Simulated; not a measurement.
**V2NF2 MXene monolayer in a perpendicular field**

Aim: how the V2NF2 MXene monolayer screens a field along its normal, and what the field does to its bands. A positive field points along +c.

Calculated with an electronic-structure code; plane-wave DFT, PBE-D3(BJ), built-in PAW (set soft_1); PAW set soft_1.

### Step 1. The starting structure

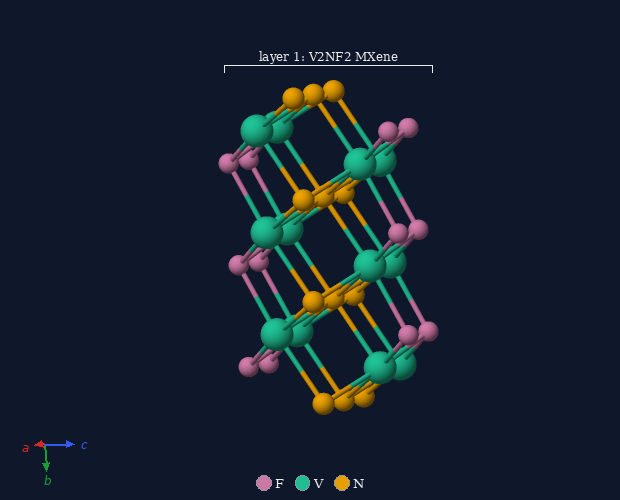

The starting structure, seen from the side, with the c axis across the page (fluorine pink, vanadium teal, nitrogen orange). 2×3×1 cells are drawn. Some periodic images of atoms are drawn too.

The cell holds 5 atoms: 2 F, 2 V and 1 N. Cell: a = 2.941 Å, b = 2.941 Å, c = 39.427 Å, α = 90.0°, β = 90.0°, γ = 120.0°. Vacuum lies along c.

### Step 2. Relaxation

The starting cell is a guess, so the in-plane lattice and the atoms are relaxed first, with the slab cut off from its images along the normal.

Input file input.yaml:

```yaml
crystal:
  lattice:
    - [2.940652, 0.0, 0.0]
    - [-1.470326, 2.5466793357, 0.0]
    - [0.0, 0.0, 39.4267338156]
  atoms:
    - { symbol: F, position: [0.3333333333, 0.6666666667, 0.4463976165] }
    - { symbol: V, position: [0.6666666667, 0.3333333333, 0.4705706554], spin: 2.0 }
    - { symbol: "N", position: [0.0, 0.0, 0.5] }
    - { symbol: V, position: [0.3333333333, 0.6666666667, 0.5294293446], spin: 2.0 }
    - { symbol: F, position: [0.6666666667, 0.3333333333, 0.5536023835] }
  periodic: [true, true, false]
magnetization:
  spin_polarized: true
kpoints:
  mp_grid: { grid: [12, 12, 1] }
hamiltonian:
  xc: pbe
  dispersion: d3bj
  pseudopotentials: { kind: paw, paw: { folder: soft_1 } }
scf:
  occupations: { method: fermi_dirac, width: 0.05 }
  convergence: { dr2_threshold: 1.0e-09 }
relax:
  f_tol: 0.004
  max_steps: 90
  cell: {}
output:
  write_potential: true
  write_density: true
  volumetric_format: npy
```

Run with:

```sh
dft run input.yaml --threads 2 --pin off --max-ram 3072MiB --backend cpu --events-out ev --progress --plain --runs-dir out
```

Numbers of over 12 decimals in the logs are rounded to 6 here.

What it wrote:

```text
Warning: relax.cell: scf.convergence.dr2_threshold = 1e-9 eV is looser than the 2.47035628088e-10 eV advised for a relaxation that steers and ends on the stress (1e-10 eV for each atom of the cell: 5, times the square of relax.cell.stress_2d_tol = 0.05 N/m over 14.2 Å (the atoms' height at the walk's start and 5 Å past either face), 3.515e-2 GPa, over a crystal's default 0.05). What an SCF threshold leaves in a stress goes as its square root, and in the free energy as the threshold itself, and one threshold admits the most on a small cell: [figures from the program's tests cut] Set scf.convergence.dr2_threshold to 2.47035628088e-10 eV or tighter. [rest of the remark cut]
Engine: dft, aarch64-unknown-linux-gnu
Pseudopotentials: kind: paw
Pseudopotential: F, paw, valence charge 7, recommended cutoff 420 eV (normal), soft_1/F.paw
Pseudopotential: V, paw, valence charge 13, recommended cutoff 420 eV (normal), soft_1/V.paw
Pseudopotential: N, paw, valence charge 5, recommended cutoff 420 eV (normal), soft_1/N.paw
Functional definition: PBE
  parameter kappa = 0.804
  parameter beta = 0.066725
  exchange = pbe_x(kappa = kappa, mu = beta*pi^2/3)
  correlation = pbe_c(beta = beta)
Crystal: 5 atoms, lattice volume = 295.263 Å³
Basis set: ecut = 420 eV, 5687 PW (Γ), exchange–correlation on 40×40×540 points (8 copies of the dense FFT grid, shifted against one another)
Bands: 30, of which v1, the nominal top of the filled ones, is band 23 counted from 1 (22 counted from 0)
Symmetry: 12 space group operations
Space group: P-3m1 (ITA 164), of the structure as read, at distance tolerance 6.7e-5 Å
Magnetic group: BNS 164.85 (UNI 1315), of the structure as read, at distance tolerance 6.7e-5 Å
k-points: 19 of 144
Non-local potential: F, projectors of the file, l = 0: 2, l = 1: 2, l = 2: 1
Non-local potential: V, projectors of the file, l = 0: 3, l = 1: 2, l = 2: 3, l = 3: 1
Non-local potential: N, projectors of the file, l = 0: 2, l = 1: 2, l = 2: 1
PAW form: soft (Blöchl's): semilocal exchange-correlation on the pseudo side does not see the compensation charge
PAW one-centre angular grid: F, 110 points (default); XC on 64 Gauss nodes
PAW one-centre angular grid: V, 590 points (default); XC on 64 Gauss nodes
PAW one-centre angular grid: N, 110 points (default); XC on 64 Gauss nodes
Initial density: superposition of atomic densities (neutral atoms: chi_scale 0, normalization atom)
Starting moments: Σ|m| = 4 μB on 2 of 5 sites
Initial wavefunctions: pseudopotential atomic-orbital guess
Functional: x = pbe(κ = 0.804, μ = 0.219515), c = pbe(β = 0.066725)
SCF iter   1: F=—  HF=-7832.344878 eV  |F-HF|=—  |Δ(HF+E_count)|=         —  Δρ=3.75e-2 (↑3.75e-2 ↓2.97e-2)  dr2=1.63e1  dr2_m=3.39e-1  M=3.097 μB ∫|m|=3.128 μB  β_m=0.30  ethr=3.10e-3  ⟨swp⟩=19.0  Hψ=9269  notcnv=0
Mixer restart at iter 1: flushing history
preconditioner: auto → LDOS  [metal: Δε(μ)=0.027 eV  Ē_g=10.736 eV  σ=0.050 eV  W_gap=0.13  n_scr=24 (ndim 8)  ℏωp=10.8 eV  f_vac=0.809  D(μ)=4.60/eV (n_scr^D=20)]
spin=Collinear: LDOS preconditioning applied to the charge; magnetization (m = ρ↑ − ρ↓) channel mixes plain (no charge-response kernel on spin).
SCF iter   2: F=—  HF=-7830.267057 eV  |F-HF|=—  |Δ(HF+E_count)|=    2.08e0  Δρ=2.53e-2 (↑2.53e-2 ↓1.95e-2)  dr2=7.69e0  dr2_m=1.69e-1  M=3.075 μB ∫|m|=3.102 μB  β_m=0.55  ethr=3.10e-3  ⟨swp⟩=3.2  Hψ=2477  notcnv=0  defer=45
SCF iter   3: F=—  HF=-7828.595357 eV  |F-HF|=—  |Δ(HF+E_count)|=    1.67e0  Δρ=3.41e-3 (↑3.41e-3 ↓3.18e-3)  dr2=2.77e-2  dr2_m=1.54e-2  M=2.867 μB ∫|m|=2.918 μB  β_m=0.59  ethr=3.10e-3  ⟨swp⟩=4.5  Hψ=2829  notcnv=0  defer=39
SCF iter   4: F=—  HF=-7828.671451 eV  |F-HF|=—  |Δ(HF+E_count)|=         —  Δρ=4.87e-3 (↑4.87e-3 ↓4.19e-3)  dr2=5.84e-3  dr2_m=5.29e-2  M=2.549 μB ∫|m|=2.589 μB  β_m=0.59  ethr=6.16e-5  ⟨swp⟩=4.1  Hψ=2951  notcnv=0  defer=32
SCF iter   5: F=—  HF=-7828.670610 eV  |F-HF|=—  |Δ(HF+E_count)|=   8.41e-4  Δρ=2.42e-3 (↑2.42e-3 ↓2.30e-3)  dr2=1.86e-3  dr2_m=1.44e-2  M=2.509 μB ∫|m|=2.546 μB  β_m=0.79  ethr=1.30e-5  ⟨swp⟩=3.9  Hψ=2599  notcnv=0  defer=32
SCF iter   6: F=—  HF=-7828.672525 eV  |F-HF|=—  |Δ(HF+E_count)|=   1.92e-3  Δρ=1.22e-3 (↑1.22e-3 ↓9.32e-4)  dr2=6.17e-4  dr2_m=3.03e-3  M=2.430 μB ∫|m|=2.461 μB  β_m=0.76  ethr=4.14e-6  ⟨swp⟩=3.4  Hψ=2429  notcnv=0  defer=32
SCF iter   7: F=—  HF=-7828.672114 eV  |F-HF|=—  |Δ(HF+E_count)|=   4.11e-4  Δρ=2.62e-4 (↑2.21e-4 ↓2.62e-4)  dr2=1.90e-5  dr2_m=1.51e-4  M=2.404 μB ∫|m|=2.434 μB  β_m=0.82  ethr=1.37e-6  ⟨swp⟩=3.1  Hψ=2670  notcnv=0  defer=32
SCF iter   8: F=—  HF=-7828.672149 eV  |F-HF|=—  |Δ(HF+E_count)|=   3.50e-5  Δρ=4.50e-5 (↑4.50e-5 ↓3.66e-5)  dr2=3.47e-6  dr2_m=3.36e-6  M=2.384 μB ∫|m|=2.413 μB  β_m=0.91  ethr=4.23e-8  ⟨swp⟩=3.9  Hψ=2799  notcnv=0  defer=32
SCF iter   9: F=—  HF=-7828.672136 eV  |F-HF|=—  |Δ(HF+E_count)|=   1.30e-5  Δρ=8.95e-6 (↑8.91e-6 ↓8.95e-6)  dr2=1.50e-7  dr2_m=1.70e-7  M=2.383 μB ∫|m|=2.413 μB  β_m=0.93  ethr=7.70e-9  ⟨swp⟩=3.1  Hψ=2485  notcnv=0  defer=32
SCF iter  10: F=—  HF=-7828.672136 eV  |F-HF|=—  |Δ(HF+E_count)|=   3.67e-7  Δρ=5.40e-6 (↑5.40e-6 ↓3.56e-6)  dr2=1.80e-8  dr2_m=5.07e-8  M=2.383 μB ∫|m|=2.413 μB  β_m=0.92  ethr=3.34e-10  ⟨swp⟩=4.0  Hψ=2971  notcnv=0  defer=32
SCF iter  11: F=—  HF=-7828.672136 eV  |F-HF|=—  |Δ(HF+E_count)|=   4.51e-8  Δρ=8.51e-7 (↑8.38e-7 ↓8.51e-7)  dr2=9.82e-10  dr2_m=1.58e-9  M=2.383 μB ∫|m|=2.413 μB  β_m=0.91  ethr=4.00e-11  ⟨swp⟩=2.8  Hψ=2257  notcnv=0  defer=32
SCF iter  12: F=-7828.672136 eV  HF=-7828.672136 eV  |F-HF|=8.52e-10  |Δ(HF+E_count)|=   2.15e-8  Δρ=1.78e-7 (↑1.78e-7 ↓1.38e-7)  dr2=4.20e-11  dr2_m=5.27e-11  M=2.383 μB ∫|m|=2.413 μB  ethr=2.18e-12  ⟨swp⟩=8.2  Hψ=8847  notcnv=0
SCF 1 converged in 12 iterations: F = -7828.672136 eV  dr2 = 4.20e-11
  greatest PAW one-centre occupation: 1.000 electrons in one spin orbital (limit 2), on the V atom at site 3 (counted from 0), in its partial waves of l = 1
relax step   1: F+E_penalty+E_count = -7828.67213650 eV  Δ(F+E_penalty+E_count) = +0.000e0 eV  max|allowed force component| = 4.711e0 eV/Å  Δτ_max = 0.0000 Å  P = +13.214 N/m  Ω = 295.263 Å³  fix = [c, alpha, beta]  reactions: c +0.000 N/m  (12 SCF iters, accepted)
Crystal: 5 atoms, lattice volume = 296.846 Å³
Basis set: ecut = 420 eV, 5711 PW (Γ), exchange–correlation on 40×40×540 points (8 copies of the dense FFT grid, shifted against one another)
Initial density: handed on by an earlier stage of this run
Starting moments: Σ|m| = 4 μB on 2 of 5 sites; this step starts from the density that it was given
[...]
relax step   8: F+E_penalty+E_count = -7830.35720094 eV  Δ(F+E_penalty+E_count) = -2.436e-5 eV  max|allowed force component| = 4.518e-5 eV/Å  Δτ_max = 0.0005 Å  P = -0.001 N/m  Ω = 309.840 Å³  energy of the carried Pulay correction = -9.079e-3 eV  fix = [c, alpha, beta]  reactions: c -0.000 N/m  (6 SCF iters, accepted)
relax step   9: F+E_penalty+E_count = -7830.36923404 eV  Δ(F+E_penalty+E_count) = -1.203e-2 eV  max|allowed force component| = 1.870e-3 eV/Å  Δτ_max = 0.0000 Å  P = +0.279 N/m  Ω = 309.840 Å³  fix = [c, alpha, beta]  reactions: c +0.000 N/m  stress off target by 2.79e-1 N/m on what of the cell is left free  SCF on the basis re-selected at this cell (its energy is not comparable with the rows above)  (8 SCF iters)
relax step  10: F+E_penalty+E_count = -7830.36900940 eV  Δ(F+E_penalty+E_count) = +2.246e-4 eV  max|allowed force component| = 5.876e-4 eV/Å  Δτ_max = 0.0023 Å  P = +0.012 N/m  Ω = 310.486 Å³  energy of the carried Pulay correction = -3.766e-4 eV  fix = [c, alpha, beta]  reactions: c +0.000 N/m  (9 SCF iters, accepted)
iter 1 solved again at ethr=1.38e-7 eV; its pass at ethr=3.10e-3 eV (dr2=6.20e-5 eV) is discarded
SCF iter   1: F=—  HF=-7830.366868 eV  |F-HF|=—  |Δ(HF+E_count)|=         —  Δρ=5.10e-5 (↑5.10e-5 ↓5.10e-5)  dr2=7.00e-7  dr2_m=1.44e-11  M=-0.000 μB ∫|m|=0.000 μB  β_m=0.65  ethr=1.38e-7  ⟨swp⟩=6.6  Hψ=13270  notcnv=0
preconditioner: auto → LDOS  [metal: Δε(μ)=0.089 eV  Ē_g=10.714 eV  σ=0.050 eV  W_gap=0.35  n_scr=22 (ndim 8)  ℏωp=11.3 eV  f_vac=0.823  D(μ)=2.58/eV (n_scr^D=14)]
spin=Collinear: LDOS preconditioning applied to the charge; magnetization (m = ρ↑ − ρ↓) channel mixes plain (no charge-response kernel on spin).
SCF iter   2: F=—  HF=-7830.368798 eV  |F-HF|=—  |Δ(HF+E_count)|=   1.93e-3  Δρ=1.79e-5 (↑1.79e-5 ↓1.79e-5)  dr2=9.11e-8  dr2_m=5.11e-12  M=-0.000 μB ∫|m|=0.000 μB  β_m=0.64  ethr=1.56e-9  ⟨swp⟩=4.3  Hψ=3018  notcnv=0
SCF iter   3: F=—  HF=-7830.369380 eV  |F-HF|=—  |Δ(HF+E_count)|=   5.82e-4  Δρ=4.23e-7 (↑4.23e-7 ↓4.19e-7)  dr2=4.96e-10  dr2_m=7.63e-13  M=-0.000 μB ∫|m|=0.000 μB  β_m=0.65  ethr=2.03e-10  ⟨swp⟩=4.0  Hψ=2558  notcnv=0
iter 4 met the thresholds in force, and the SCF goes on: an eigenvalue changes by 0.54 meV, over its tolerance of 0.05 meV (output.eigenvalues, Limitations)
SCF iter   4: F=-7830.369382 eV  HF=-7830.369382 eV  |F-HF|=1.06e-7  |Δ(HF+E_count)|=   2.07e-6  Δρ=1.05e-7 (↑1.05e-7 ↓9.89e-8)  dr2=6.01e-11  dr2_m=2.26e-13  M=-0.000 μB ∫|m|=0.000 μB  β_m=0.73  ethr=1.10e-12  ⟨swp⟩=13.8  Hψ=10272  notcnv=0
SCF iter   5: F=-7830.369382 eV  HF=-7830.369382 eV  |F-HF|=1.86e-9  |Δ(HF+E_count)|=   1.05e-7  Δρ=4.41e-8 (↑4.41e-8 ↓4.00e-8)  dr2=9.66e-12  dr2_m=8.58e-14  M=-0.000 μB ∫|m|=0.000 μB  ethr=1.00e-12  ⟨swp⟩=8.3  Hψ=7036  notcnv=0
the starting moments were not kept: the SCF closed with an absolute magnetisation of 1.7e-6 μB, where they sum to 4 μB in size (2 sites). That is at most 0.1 of that sum. Measured as dr2_m measures the in/out step, that magnetisation stands 1.5e-12 eV from none, at or under the dr2_threshold of 1.0e-9 eV: it is no larger than a step whose dr2_m would equal this threshold.
SCF 11 converged in 5 iterations: F = -7830.369382 eV  dr2 = 9.66e-12
relax step  11: F+E_penalty+E_count = -7830.36938183 eV  Δ(F+E_penalty+E_count) = -3.724e-4 eV  max|allowed force component| = 5.891e-4 eV/Å  Δτ_max = 0.0000 Å  P = +0.015 N/m  Ω = 310.486 Å³  fix = [c, alpha, beta]  reactions: c +0.000 N/m  stress off target by 1.50e-2 N/m on what of the cell is left free  SCF on the basis re-selected at this cell (its energy is not comparable with the rows above)  (5 SCF iters)
basis re-selected at this cell: Δ(F+E_penalty+E_count) = -3.724e-4 eV, ΔP = +0.003 N/m vs the last step (what re-selecting the basis moved, of the pressure what is left beyond the Pulay correction that the steps carried, after the strain that the cell walked since its last selection, with what the two solves' SCF thresholds leave and, on support functions, any second-order correction that the steps lacked; it is no m [...]
WARN: The input density's exchange-correlation potential varies sharply where the density is thin. Do not read a vacuum level from v_tot or v_xc, or from such a field of the output density. On a cell that repeats whose density bears no net charge and no dipole along the vacuum's axis use v_es (v_loc + v_h of the components); under efield.dipole_correction with no amplitude use v_es + v_field, which holds any external [...]
SCF converged after 5 iterations
an eigenvalue changed by more than its tolerance at an iteration that met the thresholds in force, so the SCF went on 1 time: the last check found none over its tolerance
Magnetization: -0.0000 μB (22.5000 up, 22.5000 down)
Absolute magnetization: 0.0000 μB (∫|ρ↑−ρ↓|, with the PAW one-centre terms)
Spin contamination: 0.0000 ħ² per cell (⟨S²⟩ above its minimum at these occupations)
Per-site moments (μB) at R_I (Å): [(-5.394500865024608e-9, 0.882823), (-6.357375520834938e-7, 0.817181), (-4.218345190804226e-9, 0.817181), (-6.357375521105341e-7, 0.817181), (-5.394500840211374e-9, 0.882823)]
Free energy (F): -7830.369382 eV
Harris-Foulkes:  -7830.369382 eV  (|F-HF|=1.86e-9)
Internal energy: -7830.346632 eV  (E = F + TS)
E sigma→0 (E₀):  -7830.358007 eV
Entropy (-TS):   -0.022750 eV (-4.550 meV/atom)
Fermi energy:    -4.951102 eV
--- Per-component energies (eV) ---
  E_band       = -1213.928699
  E_kinetic    = 1120.355537
  E_local      = -193123.609945  (includes V_loc(G=0)·N_el)
  E_nonlocal   = 374.922058
  E_hartree    = 95786.681755
  E_xc         = -444.139915
  E_vxc        = -564.846101  (∫ρ·V_xc dr)
  E_paw        = -2791.094241  (= ΣΔE_a)
  E_vpaw       = -594.118883  (= ΣTr[D̂ρ^β])
  E_aug_tail   = 0.004754  (compensation charges beyond the density's cutoff)
  E_ewald      = 91247.585806
  E_disp       = -1.052442  (pairwise vdW)
  E_smearing   = -0.022750  (= −TS)
  E_closure    = -0.000000  (closes the sum)
  Σ components = -7830.369382   (vs F -7830.369382, Δ=0.00e0)
--- Forces (eV/Å), atoms counted from 1 ---
  atom   1  F     -0.00000000     0.00000000    -0.00002068
  atom   2  V      0.00000000    -0.00000000    -0.00058912
  atom   3  N     -0.00000000     0.00000000     0.00000000
  atom   4  V     -0.00000000     0.00000000     0.00058912
  atom   5  F      0.00000000    -0.00000000     0.00002068
  max |Σ_I F_I| component: 1.85e-17 eV/Å
--- 2D stress c σ (N/m, compression-positive) ---
        0.014966      -0.000000      -0.000000
       -0.000000       0.014966      -0.000000
       -0.000000      -0.000000       0.000000
  P = ½ c Tr σ = 0.0150 N/m
--- Band table (eV; the first three rows and the last of 38) ---
  k-point 0 ↑: bands = [... 19 lower, -10.0408, -6.6885, -6.6885, -5.1352, -4.2830, -4.2830, -4.1664, -4.0368, ... 3 higher]
  k-point 1 ↑: bands = [... 19 lower, -10.0038, -6.7510, -6.5740, -5.1747, -4.4257, -4.2747, -4.0445, -3.9749, ... 3 higher]
  k-point 2 ↑: bands = [... 19 lower, -10.0049, -6.9414, -6.2715, -5.2445, -4.5262, -4.2413, -4.0262, -3.8189, ... 3 higher]
  k-point 18 ↓: bands = [... 19 lower, -10.4890, -5.8927, -5.8869, -5.8869, -4.0409, -4.0409, -3.4924, -2.6405, ... 3 higher]
  the weakly bound empty levels are not read free of the cell's end (no_gap_told)
--- Relaxed structure (9 steps of the walk, 9 accepted, 2 SCFs on fresh bases) ---
  F+E_penalty+E_count = -7830.36938183 eV   max|allowed force component| = 5.891e-4 eV/Å   (the final SCF, on the basis selected at the relaxed cell)
  cell:  # Å, volume = 310.4857 Å³
    - [3.015505, 0, 0]
    - [-1.507753, 2.611504, 0]
    - [0, 0, 39.4267338156]
  atoms:
    - { symbol: F, position: [0.333333, 0.666667, 0.444456] }
    - { symbol: V, position: [0.666667, 0.333333, 0.476026] }
    - { symbol: N, position: [0, 0, 0.500000] }
    - { symbol: V, position: [0.333333, 0.666667, 0.523974] }
    - { symbol: F, position: [0.666667, 0.333333, 0.555544] }
```

Elapsed: 4.4 min, on 2 threads of Arm Neoverse N1, shared host; peak memory 0.75 GiB.

Step by step:

```
step  energy less that of the first step (eV)  largest force component (eV/Å)  volume (Å³)
   1                                   0.0000                          4.7113       295.26
   2                                  -0.9260                          3.1603       296.85
   3                                  -1.5218                          1.9578       295.16
   4                                  -1.6456                          1.1235       305.68
   5                                  -1.6815                          0.0751       312.02
   6                                  -1.6850                          0.0233       309.91
   7                                  -1.6850                          0.0062       309.87
   8                                  -1.6851                          0.0000       309.84
  9*                                  -1.6971                          0.0019       309.84
  10                                  -1.6969                          0.0006       310.49
 11*                                  -1.6972                          0.0006       310.49
```

Relaxation steps marked * repeat the geometry before them on a plane-wave basis chosen anew for their cell, so energy and pressure can jump there.

Forces are held to the 12 operations that the run works with; a distortion that breaks them can't arise in this run.

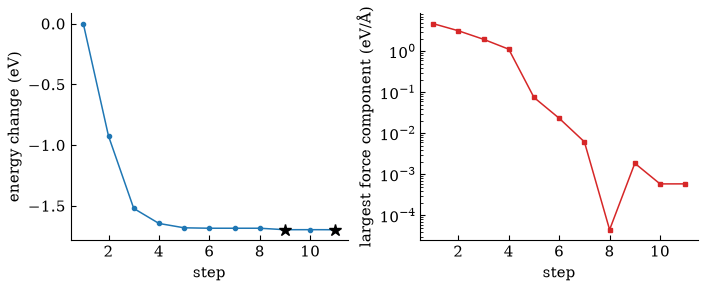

Energy and largest force along the relaxation. Stars mark steps on a basis chosen anew.

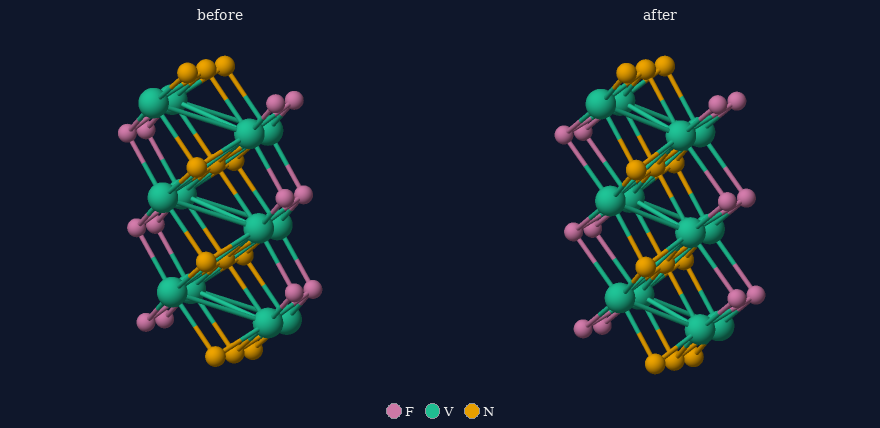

The structure before and after the relaxation, drawn at the same scale.

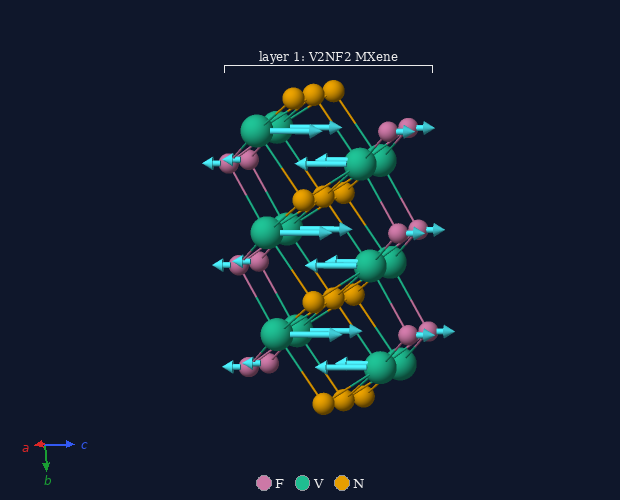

Displacements in the relaxation, exaggerated, measured against the changing cell; the longest in the cell stands for 0.22 Å. 2×3×1 cells are drawn. Some periodic images of atoms are drawn too.

```
cell as run  before  after  change
      a (Å)   2.941  3.016  +2.5 %
      b (Å)   2.941  3.016  +2.5 %
```

The atoms that moved most (Å, along periodic axes as changes of fractional coordinates times the final cell, across vacuum about the mean position):

```
atom     dx     dy      dz  length
  V4  0.000  0.000  -0.215   0.215
  V2  0.000  0.000   0.215   0.215
  F1  0.000  0.000  -0.077   0.077
  F5  0.000  0.000   0.077   0.077
```

Final coordinates:

```xyz
5
Lattice="3.0155 0.0000 0.0000 -1.5078 2.6115 0.0000 0.0000 0.0000 39.4267" Properties=species:S:1:pos:R:3
F     0.0000    1.7410   17.5234
V     1.5078    0.8705   18.7681
N     0.0000    0.0000   19.7134
V     0.0000    1.7410   20.6586
F     1.5078    0.8705   21.9033
```

This step gave:

| Quantity | Value |
| --- | --- |
| energy at zero smearing | -7830.3580 eV |

The lattice constant a goes from 2.941 to 3.016 Å.

(Continued in part 2 of 2.)

[Logs are printed without paths, hosts, clocks, repeated set-up lines and the standing remarks that a program may print on its own settings, such as how far it seeks lower states.]

[Hosts, paths, dates, database ids (printed as entryN), source tags and the programs' standing remarks are cut or masked in the printed files.]

[Maps of the electrostatic potential energy from the program leave out the sawtooth potential of an applied field or a dipole correction, so their vacuum need not be flat; planar profiles and work functions include it.]
